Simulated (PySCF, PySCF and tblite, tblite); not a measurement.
**C4H11OP: a path driven as pyramidal inversion, and NMR exchange**

Aim: the barrier and rate of pyramidal inversion in C4H11OP (`CPCCCO`), and what it does to NMR lines.

Computed with tblite 0.8.0 (tight binding) and PySCF 2.14.0 (DFT, with response routines of our own); each step states its level. Atoms count from 0 throughout.

## (1) The starting structure

17 atoms, charge 0, multiplicity 1; geometry from: force field or distance geometry start.

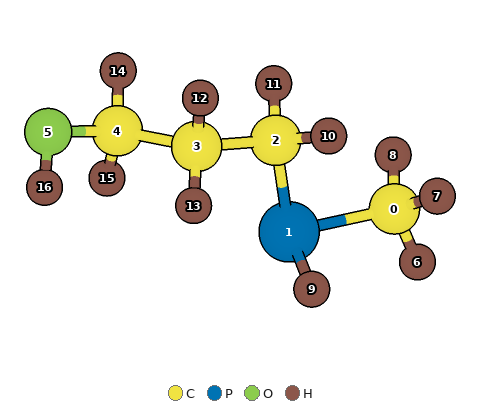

The starting geometry (carbon yellow, phosphorus blue, oxygen green, hydrogen brown), atoms numbered.

## (2) GFN2-xTB relaxation, start minimum

What the job is given:

```
{"job": {"xc": "GFN2-xTB", "basis": "xTB", "kind": "relax"}, "charge": 0, "multiplicity": 1}
C      2.870600     0.578800     0.446400
P      1.240500     0.782500    -0.409500
C      0.271200    -0.491700     0.524800
C     -1.121800    -0.719200    -0.086400
C     -2.104900     0.405600     0.204000
O     -3.389700     0.058700    -0.320200
H      3.632500     1.161800    -0.076700
H      3.182400    -0.461100     0.467900
H      2.808300     0.939000     1.479300
H      1.525300     0.008900    -1.549800
H      0.816000    -1.433500     0.499100
H      0.168700    -0.191600     1.573100
H     -1.541300    -1.646300     0.362400
H     -1.056300    -0.913700    -1.160600
H     -2.214000     0.585000     1.274600
H     -1.795800     1.348200    -0.257200
H     -3.298800     0.000700    -1.281300
```

On the command line:

```bash
$ OMP_NUM_THREADS=1 python ens_run.py task.json out
```

One launch serves the whole session.

Log:

```text
step      E/eV     max force
  0    -564.26447    0.961
  1    -564.29641    0.401
  2    -564.31004    0.274
  3    -564.32085    0.246
  4    -564.32893    0.247
  5    -564.33344    0.166
  6    -564.33649    0.124
  7    -564.33885    0.118
  8    -564.34105    0.158
  9    -564.34271    0.127
 10    -564.34399    0.098
 11    -564.34517    0.093
 12    -564.34624    0.086
 13    -564.34705    0.075
 14    -564.34763    0.054
 15    -564.34815    0.064
 16    -564.34879    0.086
 17    -564.34956    0.091
 18    -564.35032    0.070
 19    -564.35096    0.057
 20    -564.35149    0.055
 21    -564.35194    0.057
 22    -564.35227    0.045
 23    -564.35251    0.044
 24    -564.35270    0.039
 25    -564.35288    0.040
 26    -564.35305    0.035
 27    -564.35320    0.036
 28    -564.35336    0.038
 29    -564.35356    0.045
 30    -564.35385    0.067
 31    -564.35420    0.070
 32    -564.35453    0.049
 33    -564.35477    0.031
 34    -564.35496    0.035
 35    -564.35518    0.048
 36    -564.35544    0.047
 37    -564.35568    0.040
 38    -564.35589    0.043
 39    -564.35607    0.045
 40    -564.35625    0.036
 41    -564.35642    0.032
 42    -564.35656    0.026
 43    -564.35664    0.018
 44    -564.35670    0.018
 45    -564.35675    0.022
 46    -564.35681    0.019
 47    -564.35687    0.019
 48    -564.35691    0.019
 49    -564.35695    0.012
 50    -564.35697    0.011
 51    -564.35700    0.011
 52    -564.35702    0.011
 53    -564.35703    0.010
 54    -564.35704    0.007
 55    -564.35706    0.011
 56    -564.35707    0.014
 57    -564.35708    0.009
 58    -564.35709    0.006
 59    -564.35709    0.008
 60    -564.35710    0.014
 61    -564.35712    0.017
 62    -564.35713    0.015
 63    -564.35715    0.011
 64    -564.35717    0.011
 65    -564.35719    0.015
 66    -564.35721    0.017
 67    -564.35723    0.013
 68    -564.35724    0.010
 69    -564.35725    0.008
 70    -564.35727    0.009
 71    -564.35727    0.007
 72    -564.35728    0.005
 73    -564.35729    0.006
 74    -564.35730    0.009
 75    -564.35731    0.014
 76    -564.35733    0.013
 77    -564.35734    0.006
 78    -564.35735    0.008
 79    -564.35736    0.010
 80    -564.35738    0.013
 81    -564.35741    0.017
 82    -564.35745    0.014
 83    -564.35747    0.013
 84    -564.35749    0.011
 85    -564.35751    0.013
 86    -564.35752    0.011
 87    -564.35754    0.006
 88    -564.35754    0.005
 89    -564.35755    0.005
 90    -564.35756    0.006
 91    -564.35756    0.004
 92    -564.35757    0.004
 93    -564.35757    0.004
 94    -564.35757    0.004
 95    -564.35758    0.005
 96    -564.35758    0.006
 97    -564.35759    0.006
 98    -564.35759    0.007
 99    -564.35760    0.008
100    -564.35761    0.009
101    -564.35763    0.008
102    -564.35764    0.007
103    -564.35765    0.008
104    -564.35766    0.007
105    -564.35767    0.007
106    -564.35768    0.008
107    -564.35769    0.006
108    -564.35769    0.004
109    -564.35770    0.004
110    -564.35770    0.004
111    -564.35770    0.005
112    -564.35770    0.005
113    -564.35771    0.004
114    -564.35771    0.004
115    -564.35771    0.004
116    -564.35772    0.006
117    -564.35772    0.007
118    -564.35773    0.005
119    -564.35773    0.006
120    -564.35774    0.006
121    -564.35774    0.007
122    -564.35775    0.006
123    -564.35775    0.004
124    -564.35775    0.003
125    -564.35776    0.003
126    -564.35776    0.002
```

The energy fell by 0.093 eV, and the atoms moved 0.12 Å (root mean square).

## (3) Relaxed scan, inversion

What the job is given:

```
{"job": {"xc": "GFN2-xTB", "basis": "xTB", "coordinate": [["t", [9, 0, 2, 1], 0.3333333333333333], ["t", [0, 2, 9, 1], 0.3333333333333333], ["t", [2, 9, 0, 1], 0.3333333333333333]], "kind": "drive"}, "charge": 0, "multiplicity": 1}
C      2.832071     0.574317     0.416533
P      1.146744     0.878033    -0.286218
C      0.257344    -0.523409     0.568530
C     -1.117826    -0.791554    -0.030821
C     -2.057445     0.400715     0.148891
O     -3.335827     0.178302    -0.392406
H      3.552659     1.177759    -0.131739
H      3.112489    -0.475720     0.354803
H      2.840615     0.891877     1.458488
H      1.370406     0.164467    -1.474934
H      0.872797    -1.426026     0.511544
H      0.154755    -0.249542     1.623156
H     -1.563342    -1.669506     0.444346
H     -1.014296    -1.006125    -1.099896
H     -2.220381     0.593286     1.211930
H     -1.592104     1.293926    -0.297034
H     -3.245658     0.001229    -1.335407
```

Log:

```text
point  coordinate     E/eV
  0    -43.000     -564.19394
  1    -33.000     -563.68133
  2    -19.600     -562.90007
  3     -0.700     -562.30046
  4     19.600     -562.88917
  5     32.700     -563.65223
  6     42.700     -564.17463
  7     50.300     -564.34965
```

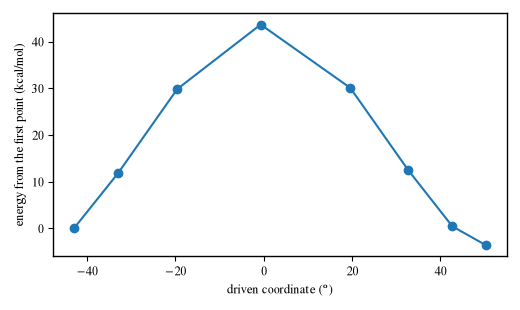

Energy along the scan.

## (4) Nudged elastic band, leg 1

Changed since step 3:

```diff
@@ -1,2 +1,2 @@
-{"job": {"xc": "GFN2-xTB", "basis": "xTB", "coordinate": [["t", [9, 0, 2, 1], 0.3333333333333333], ["t", [0, 2, 9, 1], 0.3333333333333333], ["t", [2, 9, 0, 1], 0.3333333333333333]], "kind": "drive"}, "charge": 0, "multiplicity": 1}
+{"job": {"xc": "GFN2-xTB", "basis": "xTB", "kind": "neb"}, "charge": 0, "multiplicity": 1}
 C      2.832071     0.574317     0.416533
```

Log:

```text
image   E - E0 / eV
  0       0.0000
  1      16.2102
  2       0.2964
  3       0.0936
  4       0.0486
  5       0.0218
  6       0.0040
```

Hardware: 1 thread of Arm Neoverse N1, shared host.

The run did not converge, so its numbers are no properties of the molecule.

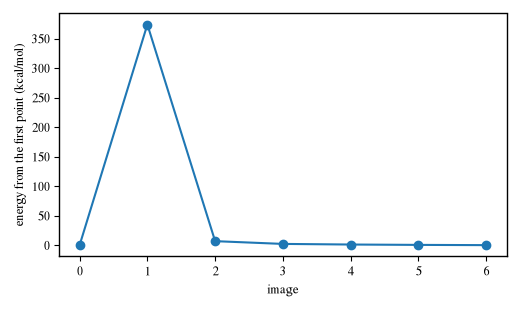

Energy along the band.

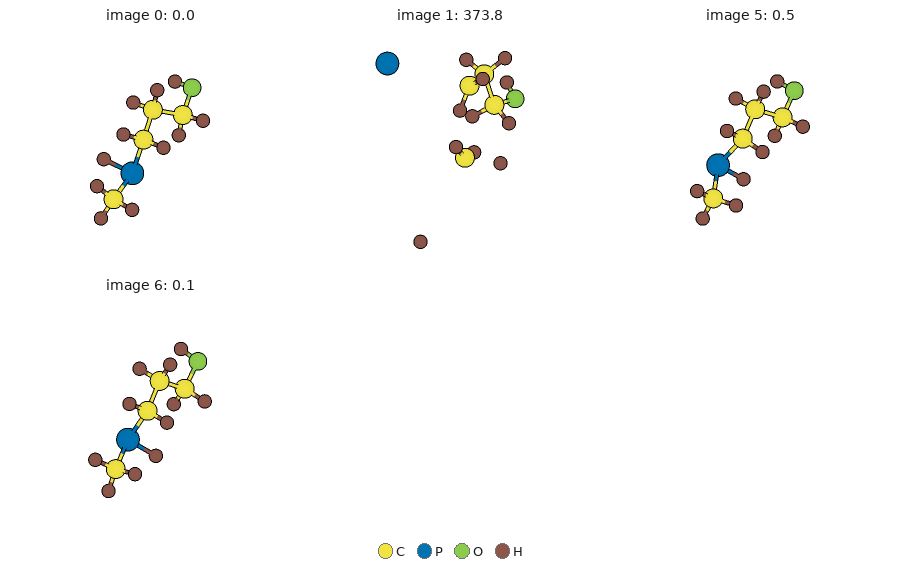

Images along the band, with energies in kcal/mol.

## (5) Saddle search, leg 1

What the job is given:

```
{"job": {"xc": "GFN2-xTB", "basis": "xTB", "kind": "saddle"}, "charge": 0, "multiplicity": 1}
C      2.861406     0.722351     0.311067
P      1.338125     0.131826    -0.502006
C      0.186929    -0.879319     0.518774
C     -1.205176    -0.893588    -0.091926
C     -1.902173     0.459118     0.045103
O     -3.187250     0.473833    -0.523213
H      3.229904     1.567735    -0.262681
H      3.622577    -0.058136     0.354185
H      2.602143     1.042567     1.319949
H      1.068058     0.394341    -1.789307
H      0.574117    -1.900052     0.615563
H      0.174507    -0.421208     1.512717
H     -1.807373    -1.660060     0.399986
H     -1.128578    -1.155516    -1.152318
H     -2.048780     0.703360     1.099460
H     -1.262509     1.235876    -0.400820
H     -3.115927     0.236874    -1.454533
```

Log:

```text
step      E/eV     max force
  0    -562.30046   0.3628
  1    -562.30136   0.1534
  2    -562.30386   0.1585
  3    -562.30539   0.1927
  4    -562.30757   0.2797
  5    -562.31310   0.1336
  6    -562.31795   0.0669
  7    -562.32185   0.1481
  8    -562.31969   0.0447
  9    -562.32159   0.0730
 10    -562.32444   0.0248
 11    -562.32732   0.0640
 12    -562.32562   0.0149
 13    -562.32705   0.0366
 14    -562.32613   0.0139
 15    -562.32689   0.0144
 16    -562.32845   0.0142
 17    -562.33075   0.0206
 18    -562.33310   0.0237
 19    -562.33548   0.0255
 20    -562.33788   0.0204
 21    -562.34123   0.0208
 22    -562.34447   0.0371
 23    -562.34767   0.0551
 24    -562.35067   0.0706
 25    -562.35375   0.0440
 26    -562.35753   0.0490
 27    -562.35984   0.0794
 28    -562.36083   0.1525
 29    -562.36088   0.0231
 30    -562.36172   0.0514
 31    -562.36131   0.0100
 32    -562.36179   0.0119
 33    -562.36216   0.0177
 34    -562.36243   0.0242
 35    -562.36264   0.0188
 36    -562.36287   0.0281
 37    -562.36298   0.0249
 38    -562.36304   0.0078
 39    -562.36296   0.0564
 40    -562.36306   0.0188
 41    -562.36308   0.0014
lowest wavenumbers (cm-1): -931.9 53.9 88.0 96.1 102.4 184.7
```

Hardware: 1 thread of Arm Neoverse N1, shared host.

Point group C1; 1 imaginary mode, 932i cm⁻¹, carried by H9, P1. It was not shown to link both ends.

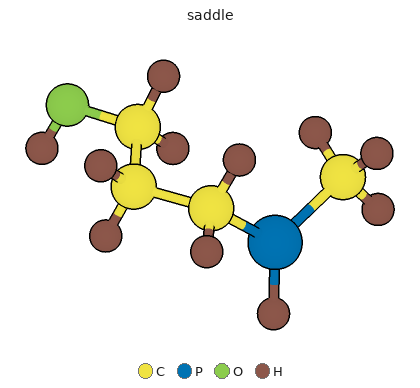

The saddle point.

## (6) Shieldings, start: PBE0/pcSseg-1

What the job is given:

```
{"job": {"kind": "nmr", "xc": "PBE0", "basis": "pcSseg-1", "pop": false}, "charge": 0, "multiplicity": 1}
C      2.832071     0.574317     0.416533
P      1.146744     0.878033    -0.286218
C      0.257344    -0.523409     0.568530
C     -1.117826    -0.791554    -0.030821
C     -2.057445     0.400715     0.148891
O     -3.335827     0.178302    -0.392406
H      3.552659     1.177759    -0.131739
H      3.112489    -0.475720     0.354803
H      2.840615     0.891877     1.458488
H      1.370406     0.164467    -1.474934
H      0.872797    -1.426026     0.511544
H      0.154755    -0.249542     1.623156
H     -1.563342    -1.669506     0.444346
H     -1.014296    -1.006125    -1.099896
H     -2.220381     0.593286     1.211930
H     -1.592104     1.293926    -0.297034
H     -3.245658     0.001229    -1.335407
```

Log:

```text
coarse grid: 13880 points
cycle   1  E = -575.0283563768  dE =  4.446e-01  |g| = 6.513e-01  |ddm| = 3.469e+00
cycle   2  E = -574.9770659204  dE =  5.129e-02  |g| = 8.518e-01  |ddm| = 1.174e+00
cycle   3  E = -575.1122695174  dE = -1.352e-01  |g| = 7.001e-02  |ddm| = 7.195e-01
cycle   4  E = -575.1130646756  dE = -7.952e-04  |g| = 3.149e-02  |ddm| = 7.610e-02
cycle   5  E = -575.1132938556  dE = -2.292e-04  |g| = 5.473e-03  |ddm| = 3.096e-02
cycle   6  E = -575.1133008448  dE = -6.989e-06  |g| = 2.191e-03  |ddm| = 8.497e-03
final grid: 127064 points
cycle   7  E = -575.1611448975  dE = -2.727e-05  |g| = 1.112e-02  |ddm| = 2.706e-02
cycle   8  E = -575.1611214415  dE =  2.346e-05  |g| = 1.526e-02  |ddm| = 2.061e-02
cycle   9  E = -575.1611727618  dE = -5.132e-05  |g| = 1.037e-03  |ddm| = 1.246e-02
cycle  10  E = -575.1611729811  dE = -2.193e-07  |g| = 1.648e-04  |ddm| = 9.904e-04
cycle  11  E = -575.1611729866  dE = -5.505e-09  |g| = 4.928e-05  |ddm| = 1.929e-04
cycle  12  E = -575.1611729872  dE = -6.185e-10  |g| = 1.615e-05  |ddm| = 6.954e-05
converged SCF energy = -575.1611729872

GIAO shielding tensors (ppm)
atom      isotropic    diamagn.    paramagn.     s11        s22        s33       span
  0 C      177.364     252.806     -75.442    164.283    180.037    187.773     23.490
  1 P      427.202     967.525    -540.324    373.726    423.993    483.887    110.161
  2 C      160.096     254.893     -94.798    140.485    163.152    176.650     36.165
  3 C      149.910     248.822     -98.911    134.395    149.636    165.701     31.306
  4 C      117.859     247.393    -129.534     86.404    107.988    159.185     72.781
  5 O      294.225     384.480     -90.255    250.579    290.104    341.992     91.413
  6 H       30.559      28.780       1.780     25.646     27.449     38.583     12.937
  7 H       30.360      30.909      -0.550     25.498     28.648     36.933     11.435
  8 H       30.770      30.309       0.461     26.394     28.448     37.468     11.074
  9 H       28.716      31.948      -3.233     24.050     28.218     33.879      9.829
 10 H       29.708      33.790      -4.083     24.512     29.450     35.160     10.647
 11 H       30.449      33.675      -3.226     25.912     30.171     35.262      9.350
 12 H       29.407      30.879      -1.472     24.961     28.282     34.979     10.018
 13 H       30.514      33.134      -2.620     26.846     30.465     34.232      7.385
 14 H       28.125      30.009      -1.884     23.418     29.927     31.030      7.612
 15 H       27.185      30.785      -3.600     20.700     28.244     32.610     11.910
 16 H       31.845      31.058       0.788     22.985     29.981     42.570     19.585
```

Wall time 28 s (1 thread of Arm Neoverse N1, shared host); peak memory 0.75 GiB.

This run: HOMO -6.79 eV, LUMO 0.74 eV; dipole 2.35 D.

## (7) Shieldings, saddle of leg 1: PBE0/pcSseg-1

What the job is given:

```
{"job": {"kind": "nmr", "xc": "PBE0", "basis": "pcSseg-1", "pop": false}, "charge": 0, "multiplicity": 1}
C      2.261135     1.086635     0.319616
P      1.504445    -0.286900    -0.615624
C      0.225055    -1.302682     0.219854
C     -1.215147    -0.924113    -0.116193
C     -1.504505     0.538194     0.212436
O     -2.825640     0.922022    -0.071515
H      3.044359     1.490144    -0.315637
H      2.697068     0.710969     1.245267
H      1.527669     1.861991     0.541441
H      1.900832    -0.562583    -1.867048
H      0.411399    -2.345112    -0.044009
H      0.416840    -1.175435     1.289634
H     -1.893492    -1.567169     0.449815
H     -1.395033    -1.092611    -1.181735
H     -1.369123     0.718846     1.281907
H     -0.786270     1.164925    -0.342116
H     -2.999591     0.762880    -1.006093
```

Log:

```text
coarse grid: 13880 points
cycle   1  E = -574.9776892703  dE =  5.548e-01  |g| = 6.321e-01  |ddm| = 3.540e+00
cycle   2  E = -574.9324721298  dE =  4.522e-02  |g| = 8.252e-01  |ddm| = 1.172e+00
cycle   3  E = -575.0569594900  dE = -1.245e-01  |g| = 6.798e-02  |ddm| = 7.068e-01
cycle   4  E = -575.0577126879  dE = -7.532e-04  |g| = 3.150e-02  |ddm| = 7.883e-02
cycle   5  E = -575.0579430992  dE = -2.304e-04  |g| = 5.479e-03  |ddm| = 3.373e-02
cycle   6  E = -575.0579501702  dE = -7.071e-06  |g| = 1.966e-03  |ddm| = 9.668e-03
final grid: 127064 points
cycle   7  E = -575.1049986108  dE = -2.926e-05  |g| = 1.104e-02  |ddm| = 2.473e-02
cycle   8  E = -575.1049778532  dE =  2.076e-05  |g| = 1.485e-02  |ddm| = 2.023e-02
cycle   9  E = -575.1050256760  dE = -4.782e-05  |g| = 1.129e-03  |ddm| = 1.225e-02
cycle  10  E = -575.1050259288  dE = -2.528e-07  |g| = 1.731e-04  |ddm| = 1.147e-03
cycle  11  E = -575.1050259348  dE = -6.006e-09  |g| = 5.497e-05  |ddm| = 2.398e-04
cycle  12  E = -575.1050259357  dE = -8.217e-10  |g| = 1.141e-05  |ddm| = 9.150e-05
converged SCF energy = -575.1050259357

GIAO shielding tensors (ppm)
atom      isotropic    diamagn.    paramagn.     s11        s22        s33       span
  0 C      182.190     251.080     -68.890    171.844    181.966    192.758     20.914
  1 P      536.812     971.320    -434.508    330.192    528.088    752.156    421.964
  2 C      166.547     250.812     -84.265    157.627    165.754    176.260     18.633
  3 C      144.400     249.578    -105.178    131.461    139.504    162.236     30.775
  4 C      118.568     247.046    -128.478     86.018    104.389    165.297     79.280
  5 O      302.910     384.879     -81.969    250.038    294.164    364.529    114.491
  6 H       30.538      28.401       2.136     25.493     26.858     39.262     13.769
  7 H       29.445      29.234       0.211     22.761     28.003     37.570     14.808
  8 H       29.570      31.143      -1.573     22.461     29.516     36.733     14.272
  9 H       27.009      32.575      -5.565     22.327     26.184     32.516     10.189
 10 H       28.891      30.259      -1.368     21.042     28.804     36.827     15.785
 11 H       30.045      31.837      -1.792     23.905     29.820     36.411     12.506
 12 H       29.636      30.708      -1.073     25.267     28.237     35.403     10.136
 13 H       30.757      32.585      -1.828     27.295     29.936     35.040      7.745
 14 H       28.133      31.019      -2.886     23.770     29.947     30.683      6.913
 15 H       26.520      31.357      -4.837     20.908     25.737     32.916     12.008
 16 H       32.008      31.244       0.764     22.920     30.027     43.079     20.159
```

Wall time 38 s (1 thread of Arm Neoverse N1, shared host); peak memory 0.76 GiB.

This run: HOMO -4.87 eV, LUMO 0.80 eV; dipole 1.43 D.

The fields below are evaluated on a grid from the run's orbitals.

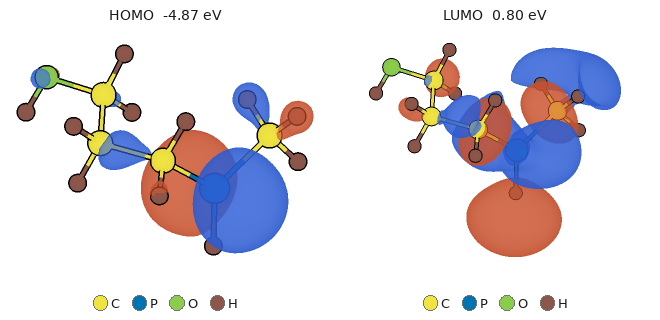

Frontier orbitals at PBE0/pcSseg-1; each surface holds 70 % of the orbital's density, blue and red mark the sign.

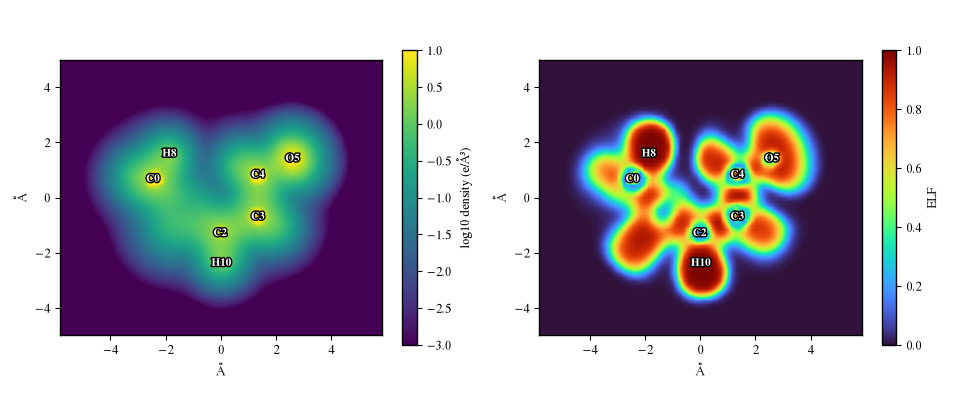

Density (left) and ELF (right) in a plane through or near 7 of the atoms.

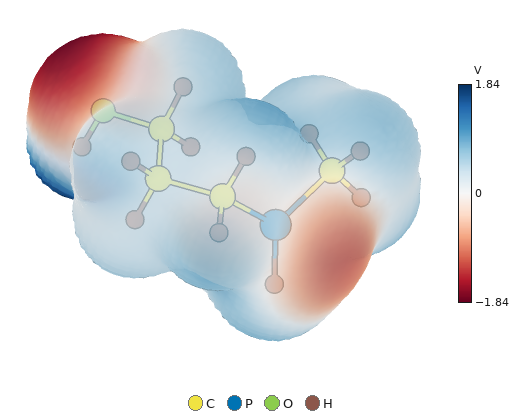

Electrostatic potential on the surface of density 0.002 e/bohr³; red is low, blue high. It runs from -1.69 V near O5 to 1.84 V near H16.

## (8) Shieldings, end: PBE0/pcSseg-1

What the job is given:

```
{"job": {"kind": "nmr", "xc": "PBE0", "basis": "pcSseg-1", "pop": false}, "charge": 0, "multiplicity": 1}
C      2.861130     0.407286     0.294246
P      1.264135     0.438071    -0.642405
C      0.269142    -0.593536     0.556393
C     -1.149770    -0.866322     0.071839
C     -1.947801     0.422291    -0.122429
O     -3.289562     0.188283    -0.469705
H      3.527480     1.158428    -0.124718
H      3.326018    -0.570400     0.174623
H      2.704898     0.607389     1.352968
H      0.856723     1.682663    -0.143930
H      0.800416    -1.545502     0.658453
H      0.253467    -0.107291     1.535567
H     -1.670670    -1.498297     0.796313
H     -1.109262    -1.405489    -0.879487
H     -1.983561     0.989047     0.811515
H     -1.450800     1.040887    -0.887173
H     -3.311939    -0.329083    -1.282511
```

Log:

```text
coarse grid: 13880 points
cycle   1  E = -575.0291187791  dE =  4.453e-01  |g| = 6.514e-01  |ddm| = 3.477e+00
cycle   2  E = -574.9770572852  dE =  5.206e-02  |g| = 8.539e-01  |ddm| = 1.177e+00
cycle   3  E = -575.1130583155  dE = -1.360e-01  |g| = 7.038e-02  |ddm| = 7.223e-01
cycle   4  E = -575.1138680135  dE = -8.097e-04  |g| = 3.148e-02  |ddm| = 7.674e-02
cycle   5  E = -575.1140961432  dE = -2.281e-04  |g| = 5.537e-03  |ddm| = 3.093e-02
cycle   6  E = -575.1141033038  dE = -7.161e-06  |g| = 2.227e-03  |ddm| = 8.830e-03
final grid: 127064 points
cycle   7  E = -575.1614527802  dE = -3.098e-05  |g| = 1.130e-02  |ddm| = 2.943e-02
cycle   8  E = -575.1614281980  dE =  2.458e-05  |g| = 1.556e-02  |ddm| = 2.126e-02
cycle   9  E = -575.1614816166  dE = -5.342e-05  |g| = 1.029e-03  |ddm| = 1.286e-02
cycle  10  E = -575.1614818296  dE = -2.131e-07  |g| = 1.806e-04  |ddm| = 9.892e-04
cycle  11  E = -575.1614818365  dE = -6.893e-09  |g| = 4.925e-05  |ddm| = 2.148e-04
cycle  12  E = -575.1614818371  dE = -5.984e-10  |g| = 1.720e-05  |ddm| = 6.652e-05
converged SCF energy = -575.1614818371

GIAO shielding tensors (ppm)
atom      isotropic    diamagn.    paramagn.     s11        s22        s33       span
  0 C      177.988     252.996     -75.008    166.100    179.606    188.256     22.156
  1 P      432.578     967.561    -534.983    388.194    433.443    476.098     87.905
  2 C      161.573     254.739     -93.166    141.965    162.011    180.744     38.779
  3 C      150.023     248.551     -98.529    134.775    150.333    164.960     30.186
  4 C      118.261     247.470    -129.209     88.208    105.184    161.391     73.183
  5 O      293.827     384.081     -90.254    253.929    291.381    336.171     82.242
  6 H       30.637      28.884       1.753     25.725     27.450     38.738     13.013
  7 H       30.827      30.229       0.598     26.541     28.401     37.538     10.997
  8 H       30.360      31.004      -0.645     25.249     28.880     36.949     11.700
  9 H       28.565      32.006      -3.441     23.176     28.934     33.587     10.411
 10 H       30.412      33.363      -2.950     24.867     30.399     35.970     11.103
 11 H       29.778      33.869      -4.091     25.343     29.219     34.770      9.427
 12 H       29.576      30.809      -1.234     25.106     28.482     35.140     10.034
 13 H       30.268      32.323      -2.055     26.763     29.812     34.230      7.467
 14 H       28.165      30.613      -2.448     23.349     30.145     31.001      7.652
 15 H       27.804      31.655      -3.851     21.453     28.874     33.086     11.634
 16 H       31.771      30.655       1.116     22.947     29.870     42.496     19.549
```

Wall time 28 s (1 thread of Arm Neoverse N1, shared host); peak memory 0.76 GiB.

In short: HOMO -6.93 eV, LUMO 0.74 eV; dipole 1.72 D.

[end of part 1 of 2]
